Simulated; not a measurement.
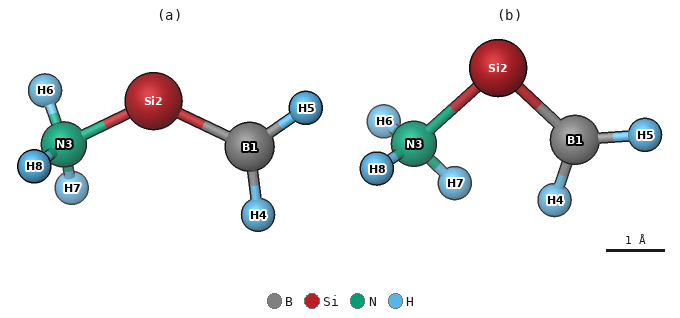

The structure of BSiNH5 (charge −1) before (left) and after (right) a relaxation, at one scale.

A ball-and-stick model, seen at a tilt.

Method: RKS PBE-D4/def2-SVPD.

Input file:
```yaml
crystal:
  periodic: [false, false, false]
  atoms:
    - {symbol: B, position_ang: [-1.179385, 0.772313, -0.738202]}
    - {symbol: Si, position_ang: [0.370377, 0.452075, 0.224147]}
    - {symbol: N, position_ang: [1.002342, -1.136180, 0.762753]}
    - {symbol: H, position_ang: [-1.847345, -0.127792, -1.197633]}
    - {symbol: H, position_ang: [-1.528445, 1.915525, -0.930793]}
    - {symbol: H, position_ang: [1.472750, -0.633293, 1.515229]}
    - {symbol: H, position_ang: [0.253219, -1.807455, 0.874144]}
    - {symbol: H, position_ang: [1.677098, -1.547801, 0.131276]}
basis:
  gaussian: {orbitals: def2-SVPD}
total_charge: -1
hamiltonian: {xc: pbe, dispersion: d4}
relax: {f_tol: 0.03, max_steps: 250}
```

Launched with:
```bash
dft run in.yaml --threads 2 --pin off --events-out ev --progress --plain --max-ram 4352MiB
```

Describe what moved and what it gained.

Answer. The energy falls by 33.6 kcal/mol in 9 accepted moves (10 points after the start). Largest force component: 5 eV/Å at the start, 0.026 eV/Å at the end. The line search rejected the trial step at point 6 of the run, counted from 0. The largest move after the best rigid fit is that of H4, 0.90 Å. By element the largest moves are H 0.90 Å, Si 0.77 Å, B 0.28 Å, N 0.19 Å. Some distances before and after: Si2–N3 1.792 → 2.156 Å, B1–Si2 1.852 → 1.907 Å, B1–H4 1.211 → 1.262 Å, N3–H7 1.012 → 1.039 Å. Bond angles that change, for instance: B1–Si2–N3 127.2° → 87.8°, Si2–N3–H6 87.0° → 115.3°, Si2–N3–H7 111.1° → 93.7°. Among other motions, groups turn about Si2–N3 by about 25°.

The run behind this (8 atoms in its input) took 20 s of wall time on 2 threads of Arm Neoverse V1. The host was shared, so the time is rough. The program was a development build.
